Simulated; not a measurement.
Molecular dynamics, with input and output: C₂H₉BO (part 1 of 5)

C₂H₉BO, computed with RKS B3LYP-D4/6-31G*.

It belongs to a series of runs on one base structure; here: dynamics from the highest image of the converged band.

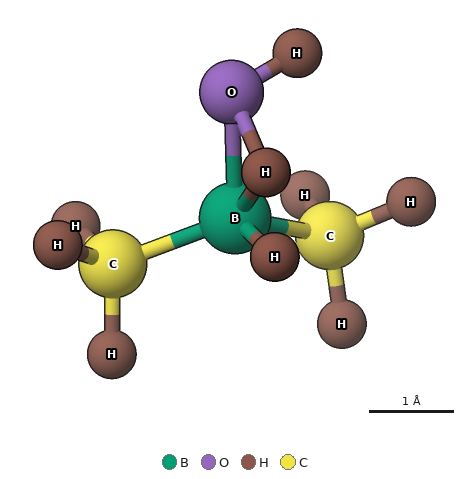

Figure 1. The input geometry (ball-and-stick view, seen at a tilt).

### Input
```yaml
crystal:
  periodic: [false, false, false]
  atoms:
    - { symbol: B, position_ang: [-0.002783, 0.342399, -0.004278] }
    - { symbol: O, position_ang: [0.112952, -0.167727, 1.527798] }
    - { symbol: H, position_ang: [-0.760726, -0.490261, 1.807289] }
    - { symbol: C, position_ang: [1.382338, 0.158052, -0.747478] }
    - { symbol: H, position_ang: [1.533086, -0.904396, -0.985801] }
    - { symbol: H, position_ang: [1.412883, 0.708838, -1.696126] }
    - { symbol: H, position_ang: [2.239829, 0.480084, -0.145292] }
    - { symbol: C, position_ang: [-1.385743, -0.052438, -0.679928] }
    - { symbol: H, position_ang: [-2.267454, 0.163518, -0.060311] }
    - { symbol: H, position_ang: [-1.530248, 0.469451, -1.63406] }
    - { symbol: H, position_ang: [-1.398149, -1.128886, -0.904755] }
    - { symbol: H, position_ang: [-0.094127, 1.649788, 0.414099] }
    - { symbol: H, position_ang: [-0.030159, 1.052276, 1.242942] }
basis:
  gaussian: { orbitals: "6-31G*" }
hamiltonian:
  xc: b3lyp
  dispersion: d4
md:
  timestep: 0.5
  n_steps: 200
  ensemble: nve
  temperature: 300.0
  initial_velocities: maxwell_boltzmann
  seed: 2655
```

Launch command:
```bash
dft run input.yaml --threads 1 --pin off --max-ram 2048MiB --backend cpu --events-out ev --progress --plain --runs-dir out
```

### Output
```
Engine: dft, aarch64-unknown-linux-gnu
Functional definition: B3LYP
  parameter a0 = 0.2
  parameter ax = 0.72
  parameter ac = 0.81
  exchange = (1 - a0 - ax)*slater_x + ax*b88_x + a0*exact_x
  correlation = (1 - ac)*vwn_rpa_c + ac*lyp_c
939 factors; integrals over basis functions are off by at most 6.4e-4 eV
mean field evaluation 1: about -4933.9228 eV, gradient 6.7e1 eV
mean field evaluation 2: about -4927.4067 eV, gradient 8.6e1 eV
mean field evaluation 4: about -4943.4042 eV, gradient 2.7e0 eV
mean field evaluation 8: about -4943.4224 eV, gradient 9.4e-2 eV
mean field evaluation 16: about -4943.4224 eV, gradient 3.7e-5 eV
mean field -4943.42242392 eV, -181.6674233071 hartree, gradient 3.7e-5 eV, S^2 0.000000; 0 other end points of the search recorded, 0 dependent functions left out
the calculation of the forces begins
reference -4943.42262374 eV, -181.6674306503 hartree; 17, 17 occupied and 61, 61 virtual orbitals, 939 factors
md step     0: t =     0.00 fs  T =   300.0 K  F+E_penalty+E_count = -4943.73389376 eV  E_kin = 0.426558 eV  conserved = -4943.30733576 eV  (24 SCF iters)
these checks for a lower state are left out or cut short: starts, cluster_reference, orbital_swaps, neighbouring_geometries, increment
939 factors; integrals over basis functions are off by at most 6.3e-4 eV
mean field -4943.41218861 eV, -181.6670471662 hartree, gradient 7.0e-5 eV, S^2 0.000000; 0 other end points of the search recorded, 0 dependent functions left out
the calculation of the forces begins
reference -4943.41238855 eV, -181.6670545141 hartree; 17, 17 occupied and 61, 61 virtual orbitals, 939 factors
md step     1: t =     0.50 fs  T =   292.4 K  F+E_penalty+E_count = -4943.72294244 eV  E_kin = 0.415739 eV  conserved = -4943.30720297 eV  (24 SCF iters, 3 dispersion substeps)
[... from here on the SCF iterations and repeated set-up lines of each step are left out, up to the last step ...]
md step     2: t =     1.00 fs  T =   271.1 K  F+E_penalty+E_count = -4943.69226535 eV  E_kin = 0.385479 eV  conserved = -4943.30678612 eV  (24 SCF iters, 3 dispersion substeps)
md step     3: t =     1.50 fs  T =   240.6 K  F+E_penalty+E_count = -4943.64836685 eV  E_kin = 0.342164 eV  conserved = -4943.30620246 eV  (25 SCF iters, 3 dispersion substeps)
md step     4: t =     2.00 fs  T =   207.3 K  F+E_penalty+E_count = -4943.60034738 eV  E_kin = 0.294711 eV  conserved = -4943.30563653 eV  (25 SCF iters, 3 dispersion substeps)
md step     5: t =     2.50 fs  T =   177.1 K  F+E_penalty+E_count = -4943.55702532 eV  E_kin = 0.251758 eV  conserved = -4943.30526740 eV  (25 SCF iters, 3 dispersion substeps)
md step     6: t =     3.00 fs  T =   154.0 K  F+E_penalty+E_count = -4943.52418389 eV  E_kin = 0.218998 eV  conserved = -4943.30518601 eV  (25 SCF iters, 3 dispersion substeps)
md step     7: t =     3.50 fs  T =   139.1 K  F+E_penalty+E_count = -4943.50317032 eV  E_kin = 0.197815 eV  conserved = -4943.30535498 eV  (25 SCF iters, 3 dispersion substeps)
md step     8: t =     4.00 fs  T =   130.7 K  F+E_penalty+E_count = -4943.49143470 eV  E_kin = 0.185794 eV  conserved = -4943.30564029 eV  (25 SCF iters, 3 dispersion substeps)
md step     9: t =     4.50 fs  T =   125.7 K  F+E_penalty+E_count = -4943.48455260 eV  E_kin = 0.178665 eV  conserved = -4943.30588772 eV  (25 SCF iters, 3 dispersion substeps)
md step    10: t =     5.00 fs  T =   121.4 K  F+E_penalty+E_count = -4943.47859974 eV  E_kin = 0.172608 eV  conserved = -4943.30599156 eV  (25 SCF iters, 3 dispersion substeps)
md step    11: t =     5.50 fs  T =   116.7 K  F+E_penalty+E_count = -4943.47182955 eV  E_kin = 0.165907 eV  conserved = -4943.30592221 eV  (25 SCF iters, 3 dispersion substeps)
md step    12: t =     6.00 fs  T =   112.2 K  F+E_penalty+E_count = -4943.46518879 eV  E_kin = 0.159472 eV  conserved = -4943.30571662 eV  (25 SCF iters, 3 dispersion substeps)
md step    13: t =     6.50 fs  T =   110.0 K  F+E_penalty+E_count = -4943.46178568 eV  E_kin = 0.156337 eV  conserved = -4943.30544916 eV  (25 SCF iters, 3 dispersion substeps)
md step    14: t =     7.00 fs  T =   112.9 K  F+E_penalty+E_count = -4943.46574151 eV  E_kin = 0.160540 eV  conserved = -4943.30520137 eV  (25 SCF iters, 3 dispersion substeps)
md step    15: t =     7.50 fs  T =   123.7 K  F+E_penalty+E_count = -4943.48090203 eV  E_kin = 0.175862 eV  conserved = -4943.30503962 eV  (25 SCF iters, 3 dispersion substeps)
md step    16: t =     8.00 fs  T =   144.0 K  F+E_penalty+E_count = -4943.50977528 eV  E_kin = 0.204771 eV  conserved = -4943.30500397 eV  (25 SCF iters, 3 dispersion substeps)
md step    17: t =     8.50 fs  T =   174.3 K  F+E_penalty+E_count = -4943.55289932 eV  E_kin = 0.247795 eV  conserved = -4943.30510477 eV  (24 SCF iters, 3 dispersion substeps)
md step    18: t =     9.00 fs  T =   213.4 K  F+E_penalty+E_count = -4943.60871246 eV  E_kin = 0.303388 eV  conserved = -4943.30532494 eV  (24 SCF iters, 3 dispersion substeps)
md step    19: t =     9.50 fs  T =   259.0 K  F+E_penalty+E_count = -4943.67388401 eV  E_kin = 0.368257 eV  conserved = -4943.30562724 eV  (25 SCF iters, 3 dispersion substeps)
md step    20: t =    10.00 fs  T =   308.0 K  F+E_penalty+E_count = -4943.74384769 eV  E_kin = 0.437880 eV  conserved = -4943.30596750 eV  (24 SCF iters, 3 dispersion substeps)
md step    21: t =    10.50 fs  T =   356.5 K  F+E_penalty+E_count = -4943.81321827 eV  E_kin = 0.506920 eV  conserved = -4943.30629856 eV  (24 SCF iters, 3 dispersion substeps)
md step    22: t =    11.00 fs  T =   401.0 K  F+E_penalty+E_count = -4943.87673700 eV  E_kin = 0.570154 eV  conserved = -4943.30658333 eV  (24 SCF iters, 3 dispersion substeps)
md step    23: t =    11.50 fs  T =   438.6 K  F+E_penalty+E_count = -4943.93050627 eV  E_kin = 0.623686 eV  conserved = -4943.30681994 eV  (24 SCF iters, 3 dispersion substeps)
md step    24: t =    12.00 fs  T =   467.7 K  F+E_penalty+E_count = -4943.97199121 eV  E_kin = 0.664985 eV  conserved = -4943.30700598 eV  (24 SCF iters, 3 dispersion substeps)
md step    25: t =    12.50 fs  T =   487.2 K  F+E_penalty+E_count = -4943.99984834 eV  E_kin = 0.692771 eV  conserved = -4943.30707699 eV  (24 SCF iters, 3 dispersion substeps)
md step    26: t =    13.00 fs  T =   497.9 K  F+E_penalty+E_count = -4944.01481646 eV  E_kin = 0.707946 eV  conserved = -4943.30687066 eV  (24 SCF iters, 3 dispersion substeps)
md step    27: t =    13.50 fs  T =   503.3 K  F+E_penalty+E_count = -4944.02184745 eV  E_kin = 0.715612 eV  conserved = -4943.30623505 eV  (24 SCF iters, 3 dispersion substeps)
md step    28: t =    14.00 fs  T =   510.8 K  F+E_penalty+E_count = -4944.03169295 eV  E_kin = 0.726351 eV  conserved = -4943.30534150 eV  (24 SCF iters, 3 dispersion substeps)
md step    29: t =    14.50 fs  T =   529.5 K  F+E_penalty+E_count = -4944.05775965 eV  E_kin = 0.752904 eV  conserved = -4943.30485582 eV  (24 SCF iters, 3 dispersion substeps)
md step    30: t =    15.00 fs  T =   563.5 K  F+E_penalty+E_count = -4944.10660243 eV  E_kin = 0.801183 eV  conserved = -4943.30541993 eV  (24 SCF iters, 3 dispersion substeps)
md step    31: t =    15.50 fs  T =   606.7 K  F+E_penalty+E_count = -4944.16950131 eV  E_kin = 0.862657 eV  conserved = -4943.30684433 eV  (24 SCF iters, 3 dispersion substeps)
md step    32: t =    16.00 fs  T =   645.2 K  F+E_penalty+E_count = -4944.22562440 eV  E_kin = 0.917430 eV  conserved = -4943.30819411 eV  (24 SCF iters, 3 dispersion substeps)
md step    33: t =    16.50 fs  T =   665.8 K  F+E_penalty+E_count = -4944.25536712 eV  E_kin = 0.946669 eV  conserved = -4943.30869778 eV  (24 SCF iters, 3 dispersion substeps)
md step    34: t =    17.00 fs  T =   663.4 K  F+E_penalty+E_count = -4944.25158194 eV  E_kin = 0.943309 eV  conserved = -4943.30827320 eV  (24 SCF iters, 3 dispersion substeps)
md step    35: t =    17.50 fs  T =   642.7 K  F+E_penalty+E_count = -4944.22116732 eV  E_kin = 0.913870 eV  conserved = -4943.30729772 eV  (24 SCF iters, 3 dispersion substeps)
md step    36: t =    18.00 fs  T =   614.3 K  F+E_penalty+E_count = -4944.17969414 eV  E_kin = 0.873486 eV  conserved = -4943.30620804 eV  (24 SCF iters, 3 dispersion substeps)
md step    37: t =    18.50 fs  T =   590.3 K  F+E_penalty+E_count = -4944.14469333 eV  E_kin = 0.839371 eV  conserved = -4943.30532223 eV  (24 SCF iters, 3 dispersion substeps)
md step    38: t =    19.00 fs  T =   580.7 K  F+E_penalty+E_count = -4944.13051688 eV  E_kin = 0.825689 eV  conserved = -4943.30482792 eV  (24 SCF iters, 3 dispersion substeps)
md step    39: t =    19.50 fs  T =   591.0 K  F+E_penalty+E_count = -4944.14519378 eV  E_kin = 0.840380 eV  conserved = -4943.30481345 eV  (24 SCF iters, 3 dispersion substeps)
md step    40: t =    20.00 fs  T =   621.5 K  F+E_penalty+E_count = -4944.18892019 eV  E_kin = 0.883633 eV  conserved = -4943.30528720 eV  (26 SCF iters, 3 dispersion substeps)
md step    41: t =    20.50 fs  T =   666.5 K  F+E_penalty+E_count = -4944.25390339 eV  E_kin = 0.947722 eV  conserved = -4943.30618098 eV  (24 SCF iters, 3 dispersion substeps)
md step    42: t =    21.00 fs  T =   716.1 K  F+E_penalty+E_count = -4944.32551989 eV  E_kin = 1.018186 eV  conserved = -4943.30733429 eV  (24 SCF iters, 3 dispersion substeps)
md step    43: t =    21.50 fs  T =   757.2 K  F+E_penalty+E_count = -4944.38502323 eV  E_kin = 1.076564 eV  conserved = -4943.30845943 eV  (24 SCF iters, 3 dispersion substeps)
md step    44: t =    22.00 fs  T =   777.2 K  F+E_penalty+E_count = -4944.41425937 eV  E_kin = 1.105136 eV  conserved = -4943.30912323 eV  (24 SCF iters, 3 dispersion substeps)
md step    45: t =    22.50 fs  T =   769.1 K  F+E_penalty+E_count = -4944.40245289 eV  E_kin = 1.093596 eV  conserved = -4943.30885653 eV  (24 SCF iters, 3 dispersion substeps)
md step    46: t =    23.00 fs  T =   735.4 K  F+E_penalty+E_count = -4944.35311306 eV  E_kin = 1.045600 eV  conserved = -4943.30751281 eV  (24 SCF iters, 3 dispersion substeps)
md step    47: t =    23.50 fs  T =   689.3 K  F+E_penalty+E_count = -4944.28573237 eV  E_kin = 0.980046 eV  conserved = -4943.30568656 eV  (24 SCF iters, 3 dispersion substeps)
md step    48: t =    24.00 fs  T =   648.6 K  F+E_penalty+E_count = -4944.22679177 eV  E_kin = 0.922266 eV  conserved = -4943.30452582 eV  (24 SCF iters, 3 dispersion substeps)
md step    49: t =    24.50 fs  T =   625.0 K  F+E_penalty+E_count = -4944.19338596 eV  E_kin = 0.888672 eV  conserved = -4943.30471350 eV  (24 SCF iters, 3 dispersion substeps)
md step    50: t =    25.00 fs  T =   617.3 K  F+E_penalty+E_count = -4944.18349325 eV  E_kin = 0.877690 eV  conserved = -4943.30580297 eV  (24 SCF iters, 3 dispersion substeps)
md step    51: t =    25.50 fs  T =   615.4 K  F+E_penalty+E_count = -4944.18182815 eV  E_kin = 0.874991 eV  conserved = -4943.30683666 eV  (24 SCF iters, 3 dispersion substeps)
md step    52: t =    26.00 fs  T =   609.1 K  F+E_penalty+E_count = -4944.17329228 eV  E_kin = 0.866025 eV  conserved = -4943.30726752 eV  (24 SCF iters, 3 dispersion substeps)
md step    53: t =    26.50 fs  T =   593.7 K  F+E_penalty+E_count = -4944.15132992 eV  E_kin = 0.844213 eV  conserved = -4943.30711681 eV  (24 SCF iters, 3 dispersion substeps)
md step    54: t =    27.00 fs  T =   570.8 K  F+E_penalty+E_count = -4944.11819522 eV  E_kin = 0.811558 eV  conserved = -4943.30663766 eV  (24 SCF iters, 3 dispersion substeps)
md step    55: t =    27.50 fs  T =   545.3 K  F+E_penalty+E_count = -4944.08140805 eV  E_kin = 0.775346 eV  conserved = -4943.30606184 eV  (24 SCF iters, 3 dispersion substeps)
md step    56: t =    28.00 fs  T =   523.7 K  F+E_penalty+E_count = -4944.05015905 eV  E_kin = 0.744611 eV  conserved = -4943.30554789 eV  (24 SCF iters, 3 dispersion substeps)
md step    57: t =    28.50 fs  T =   511.6 K  F+E_penalty+E_count = -4944.03268720 eV  E_kin = 0.727476 eV  conserved = -4943.30521136 eV  (24 SCF iters, 3 dispersion substeps)
md step    58: t =    29.00 fs  T =   512.8 K  F+E_penalty+E_count = -4944.03432783 eV  E_kin = 0.729177 eV  conserved = -4943.30515073 eV  (24 SCF iters, 3 dispersion substeps)
md step    59: t =    29.50 fs  T =   527.8 K  F+E_penalty+E_count = -4944.05591685 eV  E_kin = 0.750478 eV  conserved = -4943.30543922 eV  (24 SCF iters, 3 dispersion substeps)
md step    60: t =    30.00 fs  T =   553.2 K  F+E_penalty+E_count = -4944.09271669 eV  E_kin = 0.786638 eV  conserved = -4943.30607880 eV  (24 SCF iters, 3 dispersion substeps)
md step    61: t =    30.50 fs  T =   582.1 K  F+E_penalty+E_count = -4944.13458471 eV  E_kin = 0.827659 eV  conserved = -4943.30692585 eV  (24 SCF iters, 3 dispersion substeps)
md step    62: t =    31.00 fs  T =   605.4 K  F+E_penalty+E_count = -4944.16847003 eV  E_kin = 0.860837 eV  conserved = -4943.30763315 eV  (25 SCF iters, 3 dispersion substeps)
md step    63: t =    31.50 fs  T =   616.2 K  F+E_penalty+E_count = -4944.18389706 eV  E_kin = 0.876165 eV  conserved = -4943.30773245 eV  (24 SCF iters, 3 dispersion substeps)
md step    64: t =    32.00 fs  T =   613.9 K  F+E_penalty+E_count = -4944.17984832 eV  E_kin = 0.872858 eV  conserved = -4943.30699058 eV  (24 SCF iters, 3 dispersion substeps)
md step    65: t =    32.50 fs  T =   606.1 K  F+E_penalty+E_count = -4944.16765384 eV  E_kin = 0.861793 eV  conserved = -4943.30586055 eV  (24 SCF iters, 3 dispersion substeps)
md step    66: t =    33.00 fs  T =   603.8 K  F+E_penalty+E_count = -4944.16390207 eV  E_kin = 0.858570 eV  conserved = -4943.30533194 eV  (24 SCF iters, 3 dispersion substeps)
md step    67: t =    33.50 fs  T =   612.1 K  F+E_penalty+E_count = -4944.17625386 eV  E_kin = 0.870326 eV  conserved = -4943.30592796 eV  (24 SCF iters, 3 dispersion substeps)
md step    68: t =    34.00 fs  T =   625.3 K  F+E_penalty+E_count = -4944.19610252 eV  E_kin = 0.889024 eV  conserved = -4943.30707826 eV  (24 SCF iters, 3 dispersion substeps)
md step    69: t =    34.50 fs  T =   632.0 K  F+E_penalty+E_count = -4944.20645761 eV  E_kin = 0.898632 eV  conserved = -4943.30782548 eV  (24 SCF iters, 3 dispersion substeps)
md step    70: t =    35.00 fs  T =   624.5 K  F+E_penalty+E_count = -4944.19569641 eV  E_kin = 0.887925 eV  conserved = -4943.30777121 eV  (24 SCF iters, 3 dispersion substeps)
md step    71: t =    35.50 fs  T =   602.6 K  F+E_penalty+E_count = -4944.16395256 eV  E_kin = 0.856806 eV  conserved = -4943.30714649 eV  (24 SCF iters, 3 dispersion substeps)
md step    72: t =    36.00 fs  T =   572.5 K  F+E_penalty+E_count = -4944.12031410 eV  E_kin = 0.813950 eV  conserved = -4943.30636401 eV  (24 SCF iters, 3 dispersion substeps)
md step    73: t =    36.50 fs  T =   542.3 K  F+E_penalty+E_count = -4944.07679290 eV  E_kin = 0.771082 eV  conserved = -4943.30571056 eV  (24 SCF iters, 3 dispersion substeps)
md step    74: t =    37.00 fs  T =   519.4 K  F+E_penalty+E_count = -4944.04375675 eV  E_kin = 0.738452 eV  conserved = -4943.30530441 eV  (24 SCF iters, 3 dispersion substeps)
md step    75: t =    37.50 fs  T =   508.2 K  F+E_penalty+E_count = -4944.02780212 eV  E_kin = 0.722633 eV  conserved = -4943.30516957 eV  (24 SCF iters, 3 dispersion substeps)
md step    76: t =    38.00 fs  T =   510.5 K  F+E_penalty+E_count = -4944.03115252 eV  E_kin = 0.725847 eV  conserved = -4943.30530563 eV  (24 SCF iters, 3 dispersion substeps)
md step    77: t =    38.50 fs  T =   524.6 K  F+E_penalty+E_count = -4944.05159190 eV  E_kin = 0.745885 eV  conserved = -4943.30570731 eV  (24 SCF iters, 3 dispersion substeps)
md step    78: t =    39.00 fs  T =   546.0 K  F+E_penalty+E_count = -4944.08264454 eV  E_kin = 0.776315 eV  conserved = -4943.30632985 eV  (24 SCF iters, 3 dispersion substeps)
md step    79: t =    39.50 fs  T =   567.9 K  F+E_penalty+E_count = -4944.11451106 eV  E_kin = 0.807494 eV  conserved = -4943.30701743 eV  (24 SCF iters, 3 dispersion substeps)
md step    80: t =    40.00 fs  T =   583.3 K  F+E_penalty+E_count = -4944.13675613 eV  E_kin = 0.829303 eV  conserved = -4943.30745288 eV  (24 SCF iters, 3 dispersion substeps)
md step    81: t =    40.50 fs  T =   588.0 K  F+E_penalty+E_count = -4944.14327504 eV  E_kin = 0.836020 eV  conserved = -4943.30725485 eV  (24 SCF iters, 3 dispersion substeps)
md step    82: t =    41.00 fs  T =   584.7 K  F+E_penalty+E_count = -4944.13776159 eV  E_kin = 0.831432 eV  conserved = -4943.30632910 eV  (25 SCF iters, 3 dispersion substeps)
md step    83: t =    41.50 fs  T =   583.2 K  F+E_penalty+E_count = -4944.13445968 eV  E_kin = 0.829220 eV  conserved = -4943.30523980 eV  (25 SCF iters, 3 dispersion substeps)
md step    84: t =    42.00 fs  T =   594.0 K  F+E_penalty+E_count = -4944.14945742 eV  E_kin = 0.844518 eV  conserved = -4943.30493977 eV  (24 SCF iters, 3 dispersion substeps)
md step    85: t =    42.50 fs  T =   619.8 K  F+E_penalty+E_count = -4944.18702894 eV  E_kin = 0.881229 eV  conserved = -4943.30580023 eV  (24 SCF iters, 3 dispersion substeps)
md step    86: t =    43.00 fs  T =   652.1 K  F+E_penalty+E_count = -4944.23441998 eV  E_kin = 0.927240 eV  conserved = -4943.30717984 eV  (24 SCF iters, 3 dispersion substeps)
md step    87: t =    43.50 fs  T =   677.1 K  F+E_penalty+E_count = -4944.27086024 eV  E_kin = 0.962694 eV  conserved = -4943.30816574 eV  (24 SCF iters, 3 dispersion substeps)
md step    88: t =    44.00 fs  T =   684.0 K  F+E_penalty+E_count = -4944.28090653 eV  E_kin = 0.972546 eV  conserved = -4943.30836024 eV  (24 SCF iters, 3 dispersion substeps)
md step    89: t =    44.50 fs  T =   670.3 K  F+E_penalty+E_count = -4944.26091711 eV  E_kin = 0.953026 eV  conserved = -4943.30789072 eV  (24 SCF iters, 3 dispersion substeps)
md step    90: t =    45.00 fs  T =   640.4 K  F+E_penalty+E_count = -4944.21769325 eV  E_kin = 0.910623 eV  conserved = -4943.30707013 eV  (24 SCF iters, 3 dispersion substeps)
md step    91: t =    45.50 fs  T =   603.2 K  F+E_penalty+E_count = -4944.16384596 eV  E_kin = 0.857652 eV  conserved = -4943.30619408 eV  (24 SCF iters, 3 dispersion substeps)
md step    92: t =    46.00 fs  T =   568.0 K  F+E_penalty+E_count = -4944.11308535 eV  E_kin = 0.807588 eV  conserved = -4943.30549743 eV  (24 SCF iters, 3 dispersion substeps)
md step    93: t =    46.50 fs  T =   542.4 K  F+E_penalty+E_count = -4944.07637136 eV  E_kin = 0.771223 eV  conserved = -4943.30514843 eV  (24 SCF iters, 3 dispersion substeps)
md step    94: t =    47.00 fs  T =   530.2 K  F+E_penalty+E_count = -4944.05914979 eV  E_kin = 0.753915 eV  conserved = -4943.30523453 eV  (25 SCF iters, 3 dispersion substeps)
md step    95: t =    47.50 fs  T =   530.4 K  F+E_penalty+E_count = -4944.05993355 eV  E_kin = 0.754188 eV  conserved = -4943.30574512 eV  (28 SCF iters, 3 dispersion substeps)
md step    96: t =    48.00 fs  T =   537.3 K  F+E_penalty+E_count = -4944.07052347 eV  E_kin = 0.763970 eV  conserved = -4943.30655363 eV  (27 SCF iters, 3 dispersion substeps)
md step    97: t =    48.50 fs  T =   542.1 K  F+E_penalty+E_count = -4944.07815460 eV  E_kin = 0.770759 eV  conserved = -4943.30739521 eV  (28 SCF iters, 3 dispersion substeps)
md step    98: t =    49.00 fs  T =   535.9 K  F+E_penalty+E_count = -4944.06982655 eV  E_kin = 0.761954 eV  conserved = -4943.30787303 eV  (27 SCF iters, 3 dispersion substeps)
md step    99: t =    49.50 fs  T =   514.0 K  F+E_penalty+E_count = -4944.03849491 eV  E_kin = 0.730903 eV  conserved = -4943.30759183 eV  (27 SCF iters, 3 dispersion substeps)
md step   100: t =    50.00 fs  T =   479.9 K  F+E_penalty+E_count = -4943.98883002 eV  E_kin = 0.682340 eV  conserved = -4943.30648988 eV  (27 SCF iters, 3 dispersion substeps)
md step   101: t =    50.50 fs  T =   444.9 K  F+E_penalty+E_count = -4943.93765254 eV  E_kin = 0.632523 eV  conserved = -4943.30513002 eV  (27 SCF iters, 3 dispersion substeps)
md step   102: t =    51.00 fs  T =   422.6 K  F+E_penalty+E_count = -4943.90536066 eV  E_kin = 0.600948 eV  conserved = -4943.30441259 eV  (28 SCF iters, 3 dispersion substeps)
md step   103: t =    51.50 fs  T =   420.7 K  F+E_penalty+E_count = -4943.90291209 eV  E_kin = 0.598162 eV  conserved = -4943.30475040 eV  (25 SCF iters, 3 dispersion substeps)
md step   104: t =    52.00 fs  T =   436.1 K  F+E_penalty+E_count = -4943.92577206 eV  E_kin = 0.620048 eV  conserved = -4943.30572454 eV  (27 SCF iters, 3 dispersion substeps)
```

Timing: the B3LYP-D4/6-31G* dynamics run behind this (13 atoms in its input) took 11 min on one thread of Arm Neoverse V1, with a peak memory of 0.15 GiB. The host was shared with other jobs. The program was a development build.
